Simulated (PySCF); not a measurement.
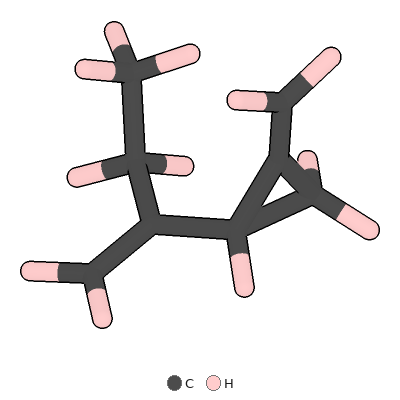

Geometry used (C₈H₁₂, SMILES C=C(CC)[C@H]1CC1=C).

Vertical TDDFT excitations, PBE0/def2-SVPD in PySCF 2.14.0, at a GFN2-xTB geometry (no frequency check), gas phase.

Question: Where does it absorb, and how strongly?

Answer: The lowest singlet lies at 5.51 eV (225 nm, f = 0.012); the brightest of the first 6 is S4 at 6.78 eV (183 nm), f = 0.219, mixed, the largest part being HOMO → LUMO+1 (38 %) (S5 lies within 0.06 eV, too close to order). No singlet lies below 3.1 eV (beyond 400 nm), so at this level no vertical transition falls in the visible.


```csv
state,E (eV),λ (nm),f,main character
S1,5.51,225,0.012,HOMO → LUMO (92 %)
S2,6.57,189,0.130,HOMO → LUMO+2 (46 %)
S3,6.64,187,0.129,HOMO−1 → LUMO (39 %)
S4,6.78,183,0.219,HOMO → LUMO+1 (38 %)
S5,6.81,182,0.032,HOMO−2 → LUMO (81 %)
S6,7.03,176,0.194,HOMO−1 → LUMO+1 (42 %)
```

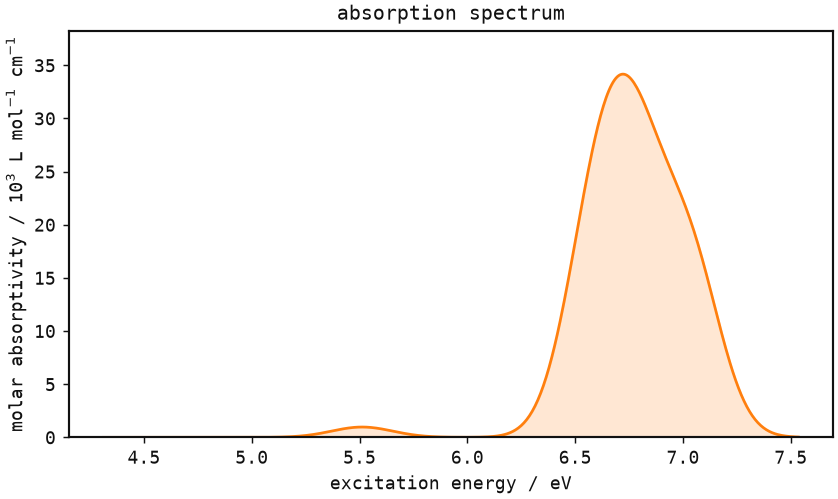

Only the first 6 singlet excitations are included; each is broadened by a Gaussian of 1/e half-width 0.20 eV.

Note: states above the negative HOMO energy depend on the basis; the tight-binding geometry is rougher than a DFT one and adds to the error; one conformer of a flexible molecule; core orbitals are frozen in the response.

Time and hardware: the TDDFT PBE0/def2-SVPD run behind this (20 atoms in its input) needed 51 s (wall time) on one thread of Arm Neoverse V1, with a peak memory of 1 GiB. The host was shared, so the time is rough.
